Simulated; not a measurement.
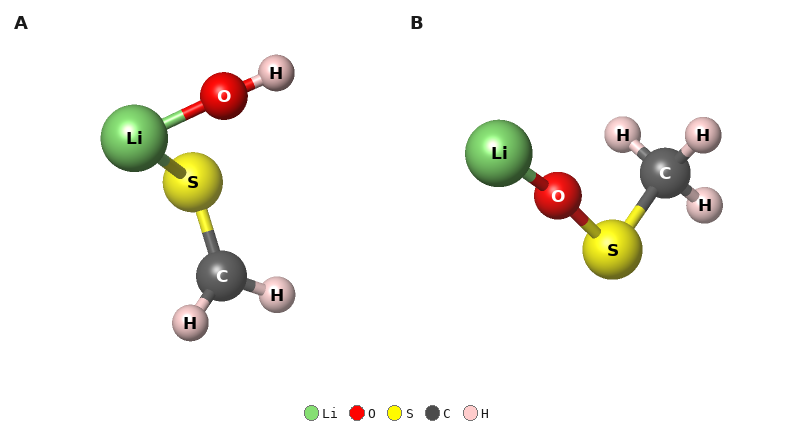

2 stationary structures of one formula. Geometries: PBE0-D4/def2-TZVP. Electronic energies: B3LYP-D4/def2-TZVPP, without zero-point energy. No frequency run is at hand to confirm each as a minimum. Each is one conformer, not always the lowest.

Which is lowest in energy, and by how much?

Answer. B is lowest (Cs); A lies 21.6 kJ/mol above it (C1).

Cost: of two timed runs behind this (B3LYP-D4/def2-TZVPP; inputs of 7 atoms), the shorter took 2.7 s of wall time and the longer 2.9 s, on 2 threads of Arm Neoverse V1. The hosts were shared, and the program was a development build.
